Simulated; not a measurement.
**The perfect armchair MoS2 nanoribbon (N = 8, bare edges)**

Wanted: the relaxed geometry and the bands of the armchair MoS2 nanoribbon (N = 8, bare edges).

Program: an electronic-structure code. Level of theory: DFT PBE, plane waves, PAW; relaxation of a wire's period, in the first sound run; inputs show where later runs differ. Results are calculated unless marked as measured.

### 1. The structure

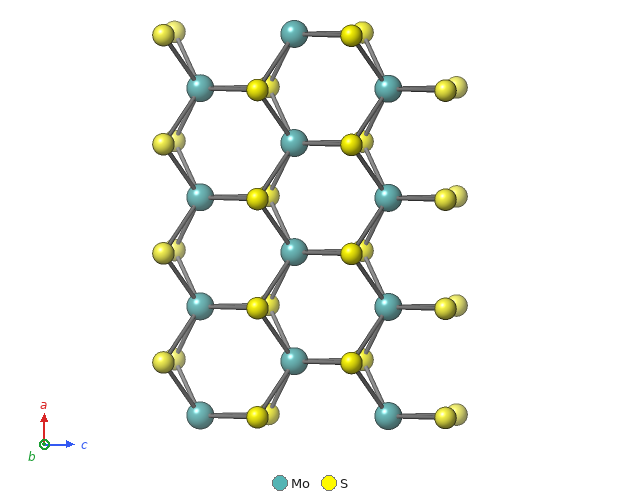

Start, viewed from the side, with the c axis across the page; molybdenum teal, sulfur yellow. Some periodic images of atoms are drawn too.

The cell holds 24 atoms: 8 Mo and 16 S. Its edges and angles: a = 18.130 Å, b = 10.120 Å, c = 5.508 Å, α = 90.0°, β = 90.0°, γ = 90.0°. Vacuum lies along a and b. The structure's axis is c.

### 2. The relaxed wire

Band widths follow the bond lengths, so the wire is relaxed first. The atoms and the third cell vector are free; the box across stays fixed as vacuum. Moments are seeded so that a magnetic state can form if it lies lower. A Fermi-Dirac smearing is set since the result may be a metal. The pressure printed is a third of the stress's trace over the whole box, vacuum included; only the stress along the axis is relaxed.

Contents of input.yaml:

```yaml
crystal:
  lattice:
    - [18.13, 0.0, 0.0]
    - [0.0, 10.12, 0.0]
    - [0.0, 0.0, 5.5079215681]
  atoms:
    - { symbol: Mo, position: [0.193050193, 0.5, 0.0], spin: 0.3 }
    - { symbol: Mo, position: [0.368450083, 0.5, 0.0] }
    - { symbol: Mo, position: [0.543849972, 0.5, 0.0] }
    - { symbol: Mo, position: [0.719249862, 0.5, 0.0] }
    - { symbol: S, position: [0.193050193, 0.654150198, 0.333333333] }
    - { symbol: S, position: [0.193050193, 0.345849802, 0.333333333] }
    - { symbol: S, position: [0.368450083, 0.654150198, 0.333333333] }
    - { symbol: S, position: [0.368450083, 0.345849802, 0.333333333] }
    - { symbol: S, position: [0.543849972, 0.654150198, 0.333333333] }
    - { symbol: S, position: [0.543849972, 0.345849802, 0.333333333] }
    - { symbol: S, position: [0.719249862, 0.654150198, 0.333333333] }
    - { symbol: S, position: [0.719249862, 0.345849802, 0.333333333] }
    - { symbol: Mo, position: [0.280750138, 0.5, 0.5] }
    - { symbol: Mo, position: [0.456150028, 0.5, 0.5] }
    - { symbol: Mo, position: [0.631549917, 0.5, 0.5] }
    - { symbol: Mo, position: [0.806949807, 0.5, 0.5], spin: 0.3 }
    - { symbol: S, position: [0.280750138, 0.654150198, 0.833333333] }
    - { symbol: S, position: [0.280750138, 0.345849802, 0.833333333] }
    - { symbol: S, position: [0.456150028, 0.654150198, 0.833333333] }
    - { symbol: S, position: [0.456150028, 0.345849802, 0.833333333] }
    - { symbol: S, position: [0.631549917, 0.654150198, 0.833333333] }
    - { symbol: S, position: [0.631549917, 0.345849802, 0.833333333] }
    - { symbol: S, position: [0.806949807, 0.654150198, 0.833333333] }
    - { symbol: S, position: [0.806949807, 0.345849802, 0.833333333] }
magnetization:
  spin_polarized: true
kpoints:
  mp_grid: { grid: [1, 1, 15] }
scf:
  occupations: { method: fermi_dirac, width: 0.05 }
hamiltonian:
  xc: pbe
relax:
  cell: { fix: [a, b, alpha, beta, gamma] }
  max_steps: 60
```

Launch:

```console
$ dft run input.yaml --threads 4 --pin off --max-ram 16384MiB --backend cpu --events-out ev --progress --plain --runs-dir out
```

Numbers of over 12 decimals in the logs are rounded to 6 here.

The log of the run:

```text
Engine: dft, x86_64-unknown-linux-gnu
Pseudopotentials: kind: paw
Pseudopotential: Mo, paw, valence charge 14, recommended cutoff 420 eV (normal), Mo.paw
Pseudopotential: S, paw, valence charge 6, recommended cutoff 420 eV (normal), S.paw
Functional definition: PBE
  parameter kappa = 0.804
  parameter beta = 0.066725
  exchange = pbe_x(kappa = kappa, mu = beta*pi^2/3)
  correlation = pbe_c(beta = beta)
Crystal: 24 atoms, lattice volume = 1010.569 Å³
Basis set: ecut = 420 eV, 19767 PW (Γ), exchange–correlation on 250×144×80 points (8 copies of the dense FFT grid, shifted against one another)
Bands: 129, of which v1, the nominal top of the filled ones, is band 104 counted from 1 (103 counted from 0)
Symmetry: 4 space group operations
Space group: Pmc21 (ITA 26), of the structure as read, at distance tolerance 1.0e-4 Å
Magnetic group: BNS 26.66 (UNI 164), of the structure as read, at distance tolerance 1.0e-4 Å
k-points: 8 of 15 (time reversal used)
Non-local potential: Mo, projectors of the file, l = 0: 3, l = 1: 2, l = 2: 2, l = 3: 1
Non-local potential: S, projectors of the file, l = 0: 2, l = 1: 2, l = 2: 2
PAW form: soft (Blöchl's): semilocal exchange-correlation on the pseudo side does not see the compensation charge
PAW one-centre angular grid: Mo, 590 points (default); XC on 64 Gauss nodes
PAW one-centre angular grid: S, 110 points (default); XC on 64 Gauss nodes
Initial density: superposition of atomic densities (neutral atoms: chi_scale 0, normalization atom)
Starting moments: Σ|m| = 0.6 μB on 2 of 24 sites
Initial wavefunctions: pseudopotential atomic-orbital guess
Functional: x = pbe(κ = 0.804, μ = 0.219515), c = pbe(β = 0.066725)
SCF iter   1: F=—  HF=-54106.563440 eV  |F-HF|=—  |Δ(HF+E_count)|=         —  Δρ=3.01e-2 (↑3.01e-2 ↓2.95e-2)  dr2=6.15e1  dr2_m=8.51e-3  M=0.150 μB ∫|m|=0.546 μB  β_m=0.30  ethr=3.10e-3  ⟨swp⟩=8.2  Hψ=9524  notcnv=0
Mixer restart at iter 1: flushing history
preconditioner: auto → LDOS  [metal: Δε(μ)=0.041 eV  Ē_g=8.053 eV  σ=0.050 eV  W_gap=0.20  n_scr=148 (ndim 8)  ℏωp=14.0 eV  f_vac=0.485  D(μ)=2.74/eV (n_scr^D=6)]
spin=Collinear: LDOS preconditioning applied to the charge; magnetization (m = ρ↑ − ρ↓) channel mixes plain (no charge-response kernel on spin).
SCF iter   2: F=—  HF=-54095.850709 eV  |F-HF|=—  |Δ(HF+E_count)|=    1.07e1  Δρ=1.20e-2 (↑1.20e-2 ↓1.16e-2)  dr2=1.23e1  dr2_m=5.87e-3  M=0.028 μB ∫|m|=0.565 μB  β_m=0.30  ethr=3.10e-3  ⟨swp⟩=3.1  Hψ=4642  notcnv=0  defer=184
preconditioner: auto → Resta (q_TF=auto, 2.096 Å⁻¹)  ε∞=4.8  [insulator: Δε(μ)=0.280 eV  Ē_g=7.211 eV  σ=0.050 eV  W_gap=0.88  n_scr=148 (ndim 8)  ℏωp=14.0 eV  f_vac=0.492  D(μ)=0.66/eV (n_scr^D=0)  ε∞_Penn≈4.8  vacuum switching on, ρ_ref=3.8e-3 e/Å³]
spin=Collinear: Resta preconditioning applied to the charge; magnetization (m = ρ↑ − ρ↓) channel mixes plain (no charge-response kernel on spin).
SCF iter   3: F=—  HF=-54094.586934 eV  |F-HF|=—  |Δ(HF+E_count)|=    1.26e0  Δρ=7.90e-3 (↑7.90e-3 ↓7.84e-3)  dr2=2.90e0  dr2_m=2.93e-3  M=0.052 μB ∫|m|=0.535 μB  β_m=0.41  ethr=3.10e-3  ⟨swp⟩=3.6  Hψ=3437  notcnv=0  defer=132
SCF iter   4: F=—  HF=-54094.128210 eV  |F-HF|=—  |Δ(HF+E_count)|=   4.59e-1  Δρ=4.66e-3 (↑4.66e-3 ↓4.55e-3)  dr2=1.54e0  dr2_m=1.36e-3  M=0.050 μB ∫|m|=0.476 μB  β_m=0.44  ethr=1.39e-3  ⟨swp⟩=3.5  Hψ=3006  notcnv=0  defer=132
SCF iter   5: F=—  HF=-54093.956975 eV  |F-HF|=—  |Δ(HF+E_count)|=   1.71e-1  Δρ=2.19e-3 (↑2.19e-3 ↓2.13e-3)  dr2=3.55e-1  dr2_m=6.93e-4  M=0.032 μB ∫|m|=0.425 μB  β_m=0.42  ethr=7.38e-4  ⟨swp⟩=3.4  Hψ=3564  notcnv=0  defer=156
SCF iter   6: F=—  HF=-54093.928267 eV  |F-HF|=—  |Δ(HF+E_count)|=   2.87e-2  Δρ=8.21e-4 (↑7.69e-4 ↓8.21e-4)  dr2=3.40e-2  dr2_m=4.18e-4  M=0.035 μB ∫|m|=0.377 μB  β_m=0.49  ethr=1.70e-4  ⟨swp⟩=2.1  Hψ=2819  notcnv=0  defer=156
SCF iter   7: F=—  HF=-54093.932701 eV  |F-HF|=—  |Δ(HF+E_count)|=         —  Δρ=6.17e-4 (↑6.17e-4 ↓5.08e-4)  dr2=1.21e-2  dr2_m=1.63e-3  M=0.015 μB ∫|m|=0.234 μB  β_m=0.49  ethr=1.64e-5  ⟨swp⟩=2.0  Hψ=2813  notcnv=0  defer=156
SCF iter   8: F=—  HF=-54093.933476 eV  |F-HF|=—  |Δ(HF+E_count)|=   7.76e-4  Δρ=3.83e-4 (↑3.83e-4 ↓3.10e-4)  dr2=3.39e-3  dr2_m=7.80e-4  M=0.011 μB ∫|m|=0.184 μB  β_m=0.75  ethr=5.82e-6  ⟨swp⟩=1.8  Hψ=2738  notcnv=0  defer=156
SCF iter   9: F=—  HF=-54093.934546 eV  |F-HF|=—  |Δ(HF+E_count)|=   1.07e-3  Δρ=2.48e-4 (↑2.48e-4 ↓2.33e-4)  dr2=4.64e-3  dr2_m=1.44e-4  M=0.006 μB ∫|m|=0.093 μB  β_m=0.60  ethr=1.63e-6  ⟨swp⟩=2.0  Hψ=3353  notcnv=0  defer=156
SCF iter  10: F=—  HF=-54093.934181 eV  |F-HF|=—  |Δ(HF+E_count)|=   3.65e-4  Δρ=1.30e-4 (↑1.17e-4 ↓1.30e-4)  dr2=6.10e-4  dr2_m=7.67e-5  M=0.004 μB ∫|m|=0.074 μB  β_m=0.60  ethr=1.63e-6  ⟨swp⟩=2.0  Hψ=2802  notcnv=0  defer=156
SCF iter  11: F=—  HF=-54093.934196 eV  |F-HF|=—  |Δ(HF+E_count)|=   1.54e-5  Δρ=5.87e-5 (↑5.87e-5 ↓5.71e-5)  dr2=2.11e-5  dr2_m=2.82e-5  M=0.003 μB ∫|m|=0.045 μB  β_m=0.80  ethr=2.93e-7  ⟨swp⟩=2.0  Hψ=2607  notcnv=0  defer=156
SCF iter  12: F=—  HF=-54093.934254 eV  |F-HF|=—  |Δ(HF+E_count)|=   5.83e-5  Δρ=4.06e-5 (↑3.29e-5 ↓4.06e-5)  dr2=4.13e-5  dr2_m=8.61e-6  M=0.001 μB ∫|m|=0.025 μB  β_m=0.83  ethr=1.01e-8  ⟨swp⟩=3.0  Hψ=4074  notcnv=0  defer=156
SCF iter  13: F=—  HF=-54093.934270 eV  |F-HF|=—  |Δ(HF+E_count)|=   1.54e-5  Δρ=2.72e-5 (↑2.42e-5 ↓2.72e-5)  dr2=6.95e-5  dr2_m=1.74e-6  M=0.001 μB ∫|m|=0.011 μB  β_m=0.68  ethr=1.01e-8  ⟨swp⟩=2.0  Hψ=3708  notcnv=0  defer=156
SCF iter  14: F=—  HF=-54093.934266 eV  |F-HF|=—  |Δ(HF+E_count)|=   4.22e-6  Δρ=1.01e-5 (↑9.74e-6 ↓1.01e-5)  dr2=7.62e-6  dr2_m=4.36e-7  M=0.000 μB ∫|m|=0.005 μB  β_m=0.68  ethr=1.01e-8  ⟨swp⟩=2.0  Hψ=2951  notcnv=0  defer=156
SCF iter  15: F=—  HF=-54093.934266 eV  |F-HF|=—  |Δ(HF+E_count)|=   4.99e-7  Δρ=7.13e-6 (↑7.13e-6 ↓6.84e-6)  dr2=3.09e-6  dr2_m=1.79e-7  M=0.000 μB ∫|m|=0.003 μB  β_m=0.68  ethr=3.66e-9  ⟨swp⟩=2.0  Hψ=2784  notcnv=0  defer=156
SCF iter  16: F=—  HF=-54093.934266 eV  |F-HF|=—  |Δ(HF+E_count)|=   4.92e-8  Δρ=3.49e-6 (↑2.60e-6 ↓3.49e-6)  dr2=1.73e-7  dr2_m=6.85e-8  M=0.000 μB ∫|m|=0.002 μB  β_m=0.78  ethr=1.49e-9  ⟨swp⟩=2.0  Hψ=2830  notcnv=0  defer=156
SCF iter  17: F=—  HF=-54093.934266 eV  |F-HF|=—  |Δ(HF+E_count)|=   1.04e-7  Δρ=1.94e-6 (↑1.94e-6 ↓1.62e-6)  dr2=9.86e-8  dr2_m=1.90e-8  M=0.000 μB ∫|m|=0.001 μB  β_m=0.74  ethr=8.33e-11  ⟨swp⟩=2.6  Hψ=3906  notcnv=0  defer=156
SCF iter  18: F=—  HF=-54093.934266 eV  |F-HF|=—  |Δ(HF+E_count)|=   3.38e-8  Δρ=8.30e-7 (↑8.30e-7 ↓7.37e-7)  dr2=5.80e-9  dr2_m=5.01e-9  M=0.000 μB ∫|m|=0.001 μB  β_m=0.84  ethr=4.74e-11  ⟨swp⟩=2.1  Hψ=3785  notcnv=0  defer=156
[...]
eigensolver tolerance schedule: the retry pair's looser diagonalisation over-reported the residual by 3198.28 of it (diagonalisation noise at 0.13 of the residual, at the tolerance the schedule requests for it); recorded, not acted on — ethr = c·dr2/N_el stays at c = 1.0e-1
spin=Collinear: Resta preconditioning applied to the charge; magnetization (m = ρ↑ − ρ↓) channel mixes plain (no charge-response kernel on spin).
SCF iter   2: F=—  HF=-54094.660483 eV  |F-HF|=—  |Δ(HF+E_count)|=   4.29e-4  Δρ=1.25e-6 (↑1.25e-6 ↓1.25e-6)  dr2=1.42e-8  dr2_m=6.69e-13  M=-0.000 μB ∫|m|=0.000 μB  β_m=0.60  ethr=3.37e-11  ⟨swp⟩=3.0  Hψ=5226  notcnv=0
SCF iter   3: F=—  HF=-54094.660483 eV  |F-HF|=—  |Δ(HF+E_count)|=   7.61e-9  Δρ=5.46e-7 (↑5.46e-7 ↓5.45e-7)  dr2=1.03e-8  dr2_m=3.26e-13  M=-0.000 μB ∫|m|=0.000 μB  β_m=0.59  ethr=6.82e-12  ⟨swp⟩=2.0  Hψ=2844  notcnv=0
SCF iter   4: F=—  HF=-54094.660483 eV  |F-HF|=—  |Δ(HF+E_count)|=  7.28e-10  Δρ=1.51e-7 (↑1.48e-7 ↓1.51e-7)  dr2=1.48e-9  dr2_m=1.56e-13  M=-0.000 μB ∫|m|=0.000 μB  β_m=0.58  ethr=4.94e-12  ⟨swp⟩=2.0  Hψ=2706  notcnv=0
SCF iter   5: F=—  HF=-54094.660483 eV  |F-HF|=—  |Δ(HF+E_count)|=  2.91e-11  Δρ=6.36e-8 (↑6.25e-8 ↓6.36e-8)  dr2=2.95e-10  dr2_m=9.49e-14  M=-0.000 μB ∫|m|=0.000 μB  β_m=0.55  ethr=1.00e-12  ⟨swp⟩=2.1  Hψ=2402  notcnv=0
SCF iter   6: F=-54094.660483 eV  HF=-54094.660483 eV  |F-HF|=1.53e-10  |Δ(HF+E_count)|=  7.28e-12  Δρ=4.22e-8 (↑4.22e-8 ↓4.03e-8)  dr2=1.39e-10  dr2_m=3.53e-14  M=-0.000 μB ∫|m|=0.000 μB  ethr=1.00e-12  ⟨swp⟩=3.0  Hψ=6723  notcnv=0
the starting moments were not kept: the SCF closed with an absolute magnetisation of 1.5e-6 μB, where they sum to 0.6 μB in size (2 sites). That is at most 0.1 of that sum. Measured as dr2_m measures the in/out step, that magnetisation stands 8.7e-14 eV from none, at or under the dr2_threshold of 2.4e-10 eV: it is no larger than a step whose dr2_m would equal this threshold.
SCF 8 converged in 6 iterations: F = -54094.660483 eV  dr2 = 1.39e-10
relax step   8: F+E_penalty+E_count = -54094.66048259 eV  Δ(F+E_penalty+E_count) = +2.992e-4 eV  max|allowed force component| = 3.468e-3 eV/Å  Δτ_max = 0.0000 Å  P = +0.015 GPa  Ω = 1003.881 Å³  fix = [a, b, alpha, beta, gamma]  reactions: a -0.006, b +0.048 GPa  stress off target by 2.28e-3 GPa on what of the cell is left free  SCF on the basis re-selected at this cell (its energy is not comparable with the rows above)  (6 SCF iters)
basis re-selected at this cell: Δ(F+E_penalty+E_count) = +2.992e-4 eV, ΔP = +0.000 GPa vs the last step (what re-selecting the basis moved, of the pressure what is left beyond the Pulay correction that the steps carried, after the strain that the cell walked since its last selection, with what the two solves' SCF thresholds leave and, on support functions, any second-order correction that the steps lacked; it is no m [...]
SCF converged after 6 iterations
Magnetization: -0.0000 μB (104.0000 up, 104.0000 down)
Absolute magnetization: 0.0000 μB (∫|ρ↑−ρ↓|, with the PAW one-centre terms)
Spin contamination: 0.0000 ħ² per cell (⟨S²⟩ above its minimum at these occupations)
Per-site moments (μB) at R_I (Å): [(-2.005130544605501e-7, 0.943786), (6.025975211951678e-8, 0.993798), (-1.651926210692494e-8, 0.992066), (1.0842755464316708e-7, 0.979231), (3.685937068482913e-8, 0.943786), (3.68593706818563e-8, 0.943786), (-7.705816053266501e-9, 0.995433), (-7.705815957679624e-9, 0.995433), (1.2399034581989936e-9, 0.992066), (1.2399035493162638e-9, 0.992066), (-4.867150815055865e-10, 0.979231), (-4 [...]
Free energy (F): -54094.660483 eV
Harris-Foulkes:  -54094.660483 eV  (|F-HF|=1.53e-10)
Internal energy: -54094.656292 eV  (E = F + TS)
E sigma→0 (E₀):  -54094.658387 eV
Entropy (-TS):   -0.004190 eV (-0.175 meV/atom)
Fermi energy:    1.599482 eV
--- Per-component energies (eV) ---
  E_band       = -3118.164598
  E_kinetic    = 5233.322687
  E_local      = -58975.798438  (includes V_loc(G=0)·N_el)
  E_nonlocal   = 1596.607859
  E_hartree    = 26739.925113
  E_xc         = -3017.077171
  E_vxc        = -3224.520997  (∫ρ·V_xc dr)
  E_paw        = -35212.890123  (= ΣΔE_a)
  E_vpaw       = -1227.627069  (= ΣTr[D̂ρ^β])
  E_aug_tail   = 0.000341  (compensation charges beyond the density's cutoff)
  E_ewald      = 9541.253439
  E_smearing   = -0.004190  (= −TS)
  E_closure    = 0.000000  (closes the sum)
  Σ components = -54094.660483   (vs F -54094.660483, Δ=0.00e0)
--- Forces (eV/Å), atoms counted from 1 ---
  atom   1  Mo     0.00324953     0.00000000    -0.00037196
  atom   2  Mo    -0.00213424    -0.00000000     0.00130349
  atom   3  Mo    -0.00237125    -0.00000000     0.00015574
  atom   4  Mo     0.00346802     0.00000000    -0.00222506
  atom   5  S     -0.00046621     0.00014419     0.00081175
  atom   6  S     -0.00046621    -0.00014419     0.00081175
  atom   7  S      0.00055732     0.00023908    -0.00008518
  atom   8  S      0.00055732    -0.00023908    -0.00008518
  atom   9  S     -0.00127318     0.00072421    -0.00027687
  atom  10  S     -0.00127318    -0.00072421    -0.00027687
  atom  11  S      0.00065548     0.00224760     0.00011812
  atom  12  S      0.00065548    -0.00224760     0.00011812
  atom  13  Mo    -0.00346802     0.00000000    -0.00222506
  atom  14  Mo     0.00237125    -0.00000000     0.00015574
  atom  15  Mo     0.00213424    -0.00000000     0.00130349
  atom  16  Mo    -0.00324953     0.00000000    -0.00037196
  atom  17  S     -0.00065548     0.00224760     0.00011812
  atom  18  S     -0.00065548    -0.00224760     0.00011812
  atom  19  S      0.00127318     0.00072421    -0.00027687
  atom  20  S      0.00127318    -0.00072421    -0.00027687
  atom  21  S     -0.00055732     0.00023908    -0.00008518
  atom  22  S     -0.00055732    -0.00023908    -0.00008518
  atom  23  S      0.00046621     0.00014419     0.00081175
  atom  24  S      0.00046621    -0.00014419     0.00081175
  max |Σ_I F_I| component: 4.28e-6 eV/Å
--- Stress (GPa, compression-positive) ---
       -0.006434       0.000000       0.000000
        0.000000       0.047706      -0.000000
        0.000000      -0.000000       0.002278
  P = ⅓ Tr σ = 0.0145 GPa (0.145 kbar)
--- Relaxed structure (7 steps of the walk, 7 accepted, 1 SCFs on fresh bases) ---
  F+E_penalty+E_count = -54094.66048259 eV   max|allowed force component| = 3.468e-3 eV/Å   (the final SCF, on the basis selected at the relaxed cell)
  cell:  # Å, volume = 1003.8811 Å³
    - [18.13, 0, 0]
    - [0, 10.12, 0]
    - [0, 0, 5.471469]
  atoms:
    - { symbol: Mo, position: [0.202443, 0.5, 0.021644] }
    - { symbol: Mo, position: [0.368138, 0.5, -0.00624456] }
    - { symbol: Mo, position: [0.543883, 0.5, 0.000482437] }
    - { symbol: Mo, position: [0.724427, 0.5, 0.00849552] }
    - { symbol: S, position: [0.187902, 0.653704, 0.324494] }
    - { symbol: S, position: [0.187902, 0.346296, 0.324494] }
    - { symbol: S, position: [0.366074, 0.651404, 0.334424] }
    - { symbol: S, position: [0.366074, 0.348596, 0.334424] }
    - { symbol: S, position: [0.543392, 0.655083, 0.333541] }
    - { symbol: S, position: [0.543392, 0.344917, 0.333541] }
    - { symbol: S, position: [0.718844, 0.657978, 0.328685] }
    - { symbol: S, position: [0.718844, 0.342022, 0.328685] }
    - { symbol: Mo, position: [0.275573, 0.5, 0.508496] }
    - { symbol: Mo, position: [0.456117, 0.5, 0.500482] }
    - { symbol: Mo, position: [0.631862, 0.5, 0.493755] }
    - { symbol: Mo, position: [0.797557, 0.5, 0.521644] }
    - { symbol: S, position: [0.281156, 0.657978, 0.828685] }
    - { symbol: S, position: [0.281156, 0.342022, 0.828685] }
    - { symbol: S, position: [0.456608, 0.655083, 0.833541] }
    - { symbol: S, position: [0.456608, 0.344917, 0.833541] }
    - { symbol: S, position: [0.633926, 0.651404, 0.834424] }
    - { symbol: S, position: [0.633926, 0.348596, 0.834424] }
    - { symbol: S, position: [0.812098, 0.653704, 0.824494] }
    - { symbol: S, position: [0.812098, 0.346296, 0.824494] }
```

It took 5.8 min on 4 threads of Intel Xeon Platinum 8559C (Emerald Rapids), shared host; peak memory 3.4 GiB.

(Continued in part 2 of 4.)

[Logs are printed without paths, hosts, clocks, repeated set-up lines and the standing remarks that a program may print on its own settings, such as how far it seeks lower states.]

[Hosts, paths, dates, database ids (printed as entryN), source tags and the programs' standing remarks are cut or masked in the printed files.]
